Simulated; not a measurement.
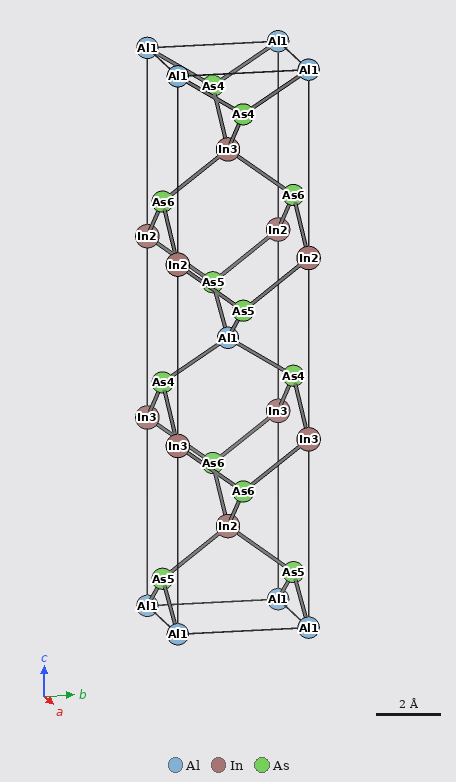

Fig. 1: The input geometry (ball-and-stick view of the cell 2 times as large as that of the calculation, set on its symmetry axes, seen slightly off an axis; atoms are numbered from 1 in the order of the input). An atom can appear more than once, as a periodic image.

AlIn$_{2}$As$_{3}$: phonon calculation

- system: AlIn$_{2}$As$_{3}$ (I-4m2, 6 atoms in the cell)
- method: DFT PBE, scalar-relativistic, plane waves, PAW

The structure was made by a generator, so it may or may not be a known phase. The run did not end well. Figures and captions count atoms from 1; the log counts them from 0 in places.

### The input
```yaml
crystal:
  lattice:
    - [-2.1285591, 2.1285591, 9.0600623]
    - [2.1285591, -2.1285591, 9.0600623]
    - [2.1285591, 2.1285591, -9.0600623]
  atoms:
    - { symbol: Al, position: [0.0, 0.0, 0.0] }
    - { symbol: In, position: [0.662476, 0.662476, 0.0] }
    - { symbol: In, position: [0.337524, 0.337524, 0.0] }
    - { symbol: As, position: [0.425996, 0.925996, 0.5] }
    - { symbol: As, position: [0.074004, 0.574004, 0.5] }
    - { symbol: As, position: [0.75, 0.25, 0.5] }
basis:
  ecutwfc: 420
kpoints:
  mp_grid: { grid: [12, 12, 12] }
hamiltonian:
  xc: pbe
scf:
  occupations: { method: gaussian, width: 0.01 }
output:
  eigenvalues: true
phonons:
  method: dfpt
  eigenvectors: true
  qmesh: [2, 2, 2]
  temperatures: { t_max: 1000, t_step: 100 }
  qpath:
    path:
      - [[0.0, 0.0, 0.0], [0.0, 0.0, 0.5], [0.25, 0.25, 0.25], [0.0, 0.5, 0.0], [0.0, 0.0, 0.0], [0.5, 0.5, -0.5], [0.26379905, 0.73620095, -0.26379905]]
      - [[-0.26379905, 0.26379905, 0.26379905], [0.0, 0.0, 0.0]]
      - [[0.0, 0.0, 0.5], [-0.02759809, 0.02759809, 0.5]]
      - [[0.5, 0.5, -0.02759809], [0.5, 0.5, -0.5]]
    npoints: 8
```

Launched with:
```bash
dft run input.yaml --threads 4 --pin off --max-ram 8192MiB --backend cpu --events-out ev --progress --plain --runs-dir out
```

### What the program printed
```
Warning: phonons: the dynamical matrix that this run interpolates holds no multipole term above the dipole-dipole one, and a site of this crystal is no centre of inversion, so its interpolated transverse optical and acoustic branches and sound speeds can stay off near Gamma, and the density of states and the thermodynamics with them. What a run solves at a wave vector of phonons.qpoints, Gamma apart, where the deck admits one, is free of this, and under fd what a larger phonons.supercell samples
Engine: dft, x86_64-unknown-linux-gnu
Pseudopotentials: kind: paw
Pseudopotential: Al, paw, valence charge 3, recommended cutoff 420 eV (normal), Al.paw
Pseudopotential: In, paw, valence charge 13, recommended cutoff 420 eV (normal), In.paw
Pseudopotential: As, paw, valence charge 15, recommended cutoff 420 eV (normal), As.paw
Functional definition: PBE
  parameter kappa = 0.804
  parameter beta = 0.06672455060314922
  exchange = pbe_x(kappa = kappa, mu = beta*pi^2/3)
  correlation = pbe_c(beta = beta)
Crystal: 6 atoms, lattice volume = 164.196 Å³
Basis set: ecut = 420 eV, 3183 PW (Γ), exchange–correlation on 128×128×128 points (8 copies of the dense FFT grid, shifted against one another)
Bands: 45, of which v1, the nominal top of the filled ones, is band 37 counted from 1 (36 counted from 0)
Symmetry: 8 space group operations
k-points: 163 of 1728 (time reversal used)
Non-local potential: Al, projectors of the file, l = 0: 2, l = 1: 2, l = 2: 1
Non-local potential: In, projectors of the file, l = 0: 2, l = 1: 2, l = 2: 2, l = 3: 2
Non-local potential: As, projectors of the file, l = 0: 2, l = 1: 2, l = 2: 3, l = 3: 1
PAW form: soft (Blöchl's): semilocal exchange-correlation on the pseudo side does not see the compensation charge
PAW one-centre angular grid: Al, 110 points (default); XC on 64 Gauss nodes
PAW one-centre angular grid: In, 590 points (default); XC on 64 Gauss nodes
PAW one-centre angular grid: As, 590 points (default); XC on 64 Gauss nodes
Initial density: superposition of atomic densities (neutral atoms: chi_scale 0, normalization atom), corrected by the library's trained network
Initial wavefunctions: pseudopotential atomic-orbital guess
Functional: x = pbe(κ = 0.804, μ = 0.2195149727645171), c = pbe(β = 0.06672455060314922)
SCF iter   1: F=—  HF=-26303.467152 eV  |F-HF|=—  |Δ(HF+E_count)|=         —  Δρ=2.18e-3  dr2=1.62e-2  ethr=1.77e-3  ⟨swp⟩=7.1  Hψ=29509  notcnv=0
preconditioner: auto → Resta (q_TF=auto, 2.389 Å⁻¹)  ε∞=3.3  [insulator: Δε(μ)=0.091 eV  Ē_g=12.675 eV  σ=0.010 eV  W_gap=1.00  n_scr=42 (ndim 8)  ℏωp=19.2 eV  f_vac=0.078  D(μ)=0.00/eV (n_scr^D=0)  ε∞_Penn≈3.3]
SCF iter   2: F=—  HF=-26303.460395 eV  |F-HF|=—  |Δ(HF+E_count)|=   6.76e-3  Δρ=1.08e-3  dr2=3.45e-3  ethr=2.19e-5  ⟨swp⟩=2.4  Hψ=13201  notcnv=0  defer=422
SCF iter   3: F=—  HF=-26303.459906 eV  |F-HF|=—  |Δ(HF+E_count)|=   4.89e-4  Δρ=3.86e-4  dr2=4.30e-4  ethr=4.66e-6  ⟨swp⟩=2.0  Hψ=11382  notcnv=0  defer=422
SCF iter   4: F=—  HF=-26303.459953 eV  |F-HF|=—  |Δ(HF+E_count)|=   4.77e-5  Δρ=1.69e-4  dr2=7.04e-5  ethr=5.82e-7  ⟨swp⟩=3.0  Hψ=13069  notcnv=0  defer=422
SCF iter   5: F=—  HF=-26303.460014 eV  |F-HF|=—  |Δ(HF+E_count)|=   6.03e-5  Δρ=5.28e-5  dr2=9.73e-6  ethr=9.51e-8  ⟨swp⟩=2.0  Hψ=12944  notcnv=0  defer=422
SCF iter   6: F=—  HF=-26303.460021 eV  |F-HF|=—  |Δ(HF+E_count)|=   7.11e-6  Δρ=2.37e-5  dr2=1.03e-6  ethr=1.32e-8  ⟨swp⟩=2.0  Hψ=12944  notcnv=0  defer=422
SCF iter   7: F=—  HF=-26303.460089 eV  |F-HF|=—  |Δ(HF+E_count)|=   6.86e-5  Δρ=5.56e-6  dr2=6.04e-8  ethr=1.39e-9  ⟨swp⟩=2.0  Hψ=12944  notcnv=0  defer=422
SCF iter   8: F=—  HF=-26303.460089 eV  |F-HF|=—  |Δ(HF+E_count)|=   6.85e-8  Δρ=2.42e-6  dr2=9.08e-9  ethr=8.16e-11  ⟨swp⟩=2.0  Hψ=12944  notcnv=0  defer=422
SCF iter   9: F=—  HF=-26303.460089 eV  |F-HF|=—  |Δ(HF+E_count)|=   1.20e-8  Δρ=6.81e-7  dr2=2.04e-9  ethr=1.23e-11  ⟨swp⟩=2.0  Hψ=12944  notcnv=0  defer=422
SCF iter  10: F=—  HF=-26303.460089 eV  |F-HF|=—  |Δ(HF+E_count)|=   1.67e-9  Δρ=2.80e-7  dr2=1.35e-10  ethr=2.75e-12  ⟨swp⟩=2.0  Hψ=12129  notcnv=0  defer=422
SCF iter  11: F=—  HF=-26303.460089 eV  |F-HF|=—  |Δ(HF+E_count)|=  3.64e-10  Δρ=9.48e-8  dr2=2.34e-11  ethr=1.00e-12  ⟨swp⟩=2.0  Hψ=8308  notcnv=0  defer=422
SCF iter  12: F=-26303.460089 eV  HF=-26303.460089 eV  |F-HF|=1.46e-11  |Δ(HF+E_count)|=  2.91e-11  Δρ=2.13e-8  dr2=9.53e-13  ethr=1.00e-12  ⟨swp⟩=10.3  Hψ=35489  notcnv=0
SCF 1 converged in 12 iterations: F = -26303.460089 eV  dr2 = 9.53e-13
  greatest PAW one-centre occupation: 0.999 electrons in one spin orbital (limit 2), on the As atom at site 5 (counted from 0), in its partial waves of l = 2
Initial density: read from a saved state, or passed on in memory by an earlier SCF of this step, an earlier step, the calling program or the single point that the run made first
iter 1 solved again at ethr=3.95e-7 eV; its pass at ethr=3.10e-3 eV (dr2=2.92e-4 eV) is discarded
SCF iter   1: F=—  HF=-26303.460022 eV  |F-HF|=—  |Δ(HF+E_count)|=         —  Δρ=1.48e-6  dr2=3.72e-9  ethr=3.95e-7  ⟨swp⟩=3.2  Hψ=46144  notcnv=0
eigensolver tolerance schedule: the retry pair's looser diagonalisation over-reported the residual by 78541.63 of it (diagonalisation noise at an unbounded share of the residual, at the tolerance the schedule requests for it); recorded, not acted on — ethr = c·dr2/N_el stays at c = 1.0e-1
preconditioner: auto → Resta (q_TF=auto, 2.389 Å⁻¹)  ε∞=3.3  [insulator: Δε(μ)=0.108 eV  Ē_g=12.667 eV  σ=0.010 eV  W_gap=1.00  n_scr=42 (ndim 8)  ℏωp=19.2 eV  f_vac=0.068  D(μ)=0.00/eV (n_scr^D=0)  ε∞_Penn≈3.3]
SCF iter   2: F=—  HF=-26303.460089 eV  |F-HF|=—  |Δ(HF+E_count)|=   6.77e-5  Δρ=8.39e-7  dr2=1.32e-9  ethr=5.03e-12  ⟨swp⟩=4.1  Hψ=19113  notcnv=0
SCF iter   3: F=—  HF=-26303.460089 eV  |F-HF|=—  |Δ(HF+E_count)|=  3.38e-10  Δρ=5.25e-7  dr2=4.91e-10  ethr=1.79e-12  ⟨swp⟩=1.5  Hψ=7440  notcnv=0
SCF iter   4: F=—  HF=-26303.460089 eV  |F-HF|=—  |Δ(HF+E_count)|=  1.35e-10  Δρ=3.11e-7  dr2=1.81e-10  ethr=1.00e-12  ⟨swp⟩=1.0  Hψ=7337  notcnv=0
SCF iter   5: F=—  HF=-26303.460089 eV  |F-HF|=—  |Δ(HF+E_count)|=  1.46e-11  Δρ=2.68e-7  dr2=1.30e-10  ethr=1.00e-12  ⟨swp⟩=1.0  Hψ=7335  notcnv=0
SCF iter   6: F=—  HF=-26303.460089 eV  |F-HF|=—  |Δ(HF+E_count)|=  2.55e-11  Δρ=1.54e-7  dr2=3.89e-11  ethr=1.00e-12  ⟨swp⟩=1.0  Hψ=7335  notcnv=0
SCF iter   7: F=—  HF=-26303.460089 eV  |F-HF|=—  |Δ(HF+E_count)|=  2.18e-11  Δρ=9.20e-8  dr2=1.33e-11  ethr=1.00e-12  ⟨swp⟩=1.0  Hψ=7335  notcnv=0
SCF iter   8: F=-26303.460089 eV  HF=-26303.460089 eV  |F-HF|=7.28e-12  |Δ(HF+E_count)|=  7.28e-12  Δρ=4.91e-8  dr2=3.69e-12  ethr=1.00e-12  ⟨swp⟩=2.0  Hψ=14026  notcnv=0
SCF 2 converged in 8 iterations: F = -26303.460089 eV  dr2 = 3.69e-12
k-points: 476 of 1728 (irreducible under 2 space group operations, time reversal used)
iter 1 solved again at ethr=3.42e-7 eV; its pass at ethr=3.10e-3 eV (dr2=2.53e-4 eV) is discarded
SCF iter   1: F=—  HF=-26303.460021 eV  |F-HF|=—  |Δ(HF+E_count)|=         —  Δρ=1.32e-6  dr2=2.81e-9  ethr=3.42e-7  ⟨swp⟩=2.8  Hψ=113864  notcnv=0  defer=2856
eigensolver tolerance schedule: the retry pair's looser diagonalisation over-reported the residual by 89928.69 of it (diagonalisation noise at an unbounded share of the residual, at the tolerance the schedule requests for it); recorded, not acted on — ethr = c·dr2/N_el stays at c = 1.0e-1
preconditioner: auto → Resta (q_TF=auto, 2.389 Å⁻¹)  ε∞=3.3  [insulator: Δε(μ)=0.108 eV  Ē_g=12.670 eV  n_scr=42 (ndim 8)  ℏωp=19.2 eV  f_vac=0.068  ε∞_Penn≈3.3]
SCF iter   2: F=—  HF=-26303.460089 eV  |F-HF|=—  |Δ(HF+E_count)|=   6.84e-5  Δρ=8.02e-7  dr2=1.21e-9  ethr=3.80e-12  ⟨swp⟩=4.1  Hψ=57677  notcnv=0  defer=2495
SCF iter   3: F=—  HF=-26303.460089 eV  |F-HF|=—  |Δ(HF+E_count)|=  2.91e-10  Δρ=5.12e-7  dr2=4.48e-10  ethr=1.64e-12  ⟨swp⟩=1.4  Hψ=20442  notcnv=0  defer=2495
SCF iter   4: F=—  HF=-26303.460089 eV  |F-HF|=—  |Δ(HF+E_count)|=  1.09e-10  Δρ=2.93e-7  dr2=1.51e-10  ethr=1.00e-12  ⟨swp⟩=1.2  Hψ=20313  notcnv=0  defer=2495
SCF iter   5: F=—  HF=-26303.460089 eV  |F-HF|=—  |Δ(HF+E_count)|=  7.28e-12  Δρ=2.72e-7  dr2=1.29e-10  ethr=1.00e-12  ⟨swp⟩=9.0  Hψ=66623  notcnv=0
SCF iter   6: F=-26303.460089 eV  HF=-26303.460089 eV  |F-HF|=2.55e-11  |Δ(HF+E_count)|=  3.64e-11  Δρ=1.66e-7  dr2=4.08e-11  ethr=1.00e-12  ⟨swp⟩=1.0  Hψ=43526  notcnv=0
SCF 3 converged in 6 iterations: F = -26303.460089 eV  dr2 = 4.08e-11
NSCF: frozen V_eff on 73 k-points
DFPT response loops at Γ: preconditioner auto → Resta (q_TF=auto, 2.389 Å⁻¹)  ε∞=23.6 (no band partly filled); β = 1.00, the filter's whole step (`scf.mixing.beta` (0.50) is not read by the response loops at its default; to damp them type it under 1.00, their step now; it binds the ground state too); Broyden in place of MSR1
WARN: field response: the 12×12×12 k-mesh looks too coarse for the field response at k = (0.0000, 0.0000, 0.0000), direct gap 0.108 eV: take ε∞, Z* and everything formed from them as unconverged in the mesh. The response there varies over an interband length of 7.31 Å as this mesh's differences read it, which a coarse mesh reads short; the mesh's real-space period, 51.1 Å, is under 14 times that, 102.3 Å: for the points inside a basis there was no room: the run's memory limit does not hold the making of the basis; the unit cell's calculation goes to no denser one, since its bounds end there (phonons.dielectric has them); type the tensors of a `dielectric:` run on a denser mesh, in phonons.non_analytic_term
NSCF: frozen V_eff on 163 k-points
NSCF: frozen V_eff on 280 k-points
DFPT response loops at q = (0, 0, 0) (fractional): mixed as the last ones told, above
```

### Outcome

```csv
quantity,value
outcome,stopped at the time limit
space group (tolerance 0.01 Å),I-4m2 (119)
hardware,"4 threads of Intel Xeon @ 2.50GHz (Skylake/Cascade Lake), 16 GiB of memory available, shared host"
wall time,38 min (CPU time 2.5 h)
peak memory,6.2 GiB
```

### What went wrong

The run was cut off by its time limit, so the output is incomplete. Notes on the run: the k-point mesh is coarse for the field response.
